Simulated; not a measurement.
# The potential across Ir(221)

A slab of Ir(221) between vacuum on both sides (LDA, 22 × 8 k-points in the plane). The curve is the electrostatic potential energy of an electron, averaged over planes parallel to the surface; zero is the Fermi level.

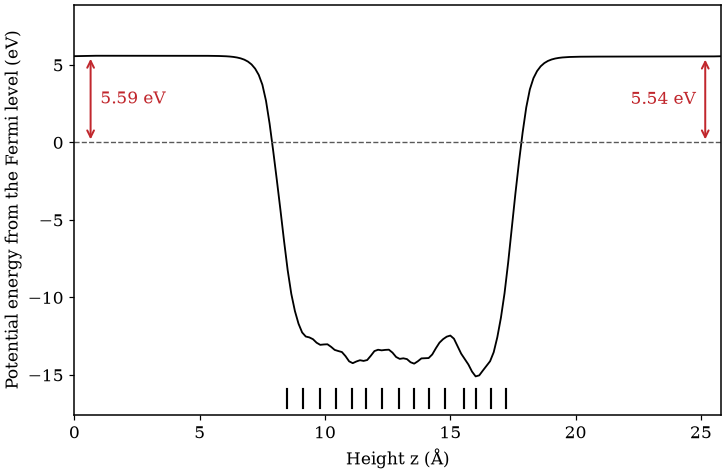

Away from the slab the potential is flat, and its height above the Fermi level is the work function: 5.54 eV on the upper face and 5.59 eV on the lower one. The difference of 0.05 eV is the step that the slab's dipole makes between its two sides. The ticks at the foot mark the 15 atomic layers, 8.7 Å from the first to the last. Near the lower face the layers keep the bulk's spacing, near the upper one they are relaxed. Near the atoms the curve depends on how their cores are smoothed; only its flat parts count here.

Values given without a source come from calculations.

Cost of the run (SCF and DOS, LDA, Ir, 15 atoms, k-mesh 22×8×1, cutoff 420 eV): 6.7 min of wall time on 4 threads of Arm Neoverse V2, shared host.
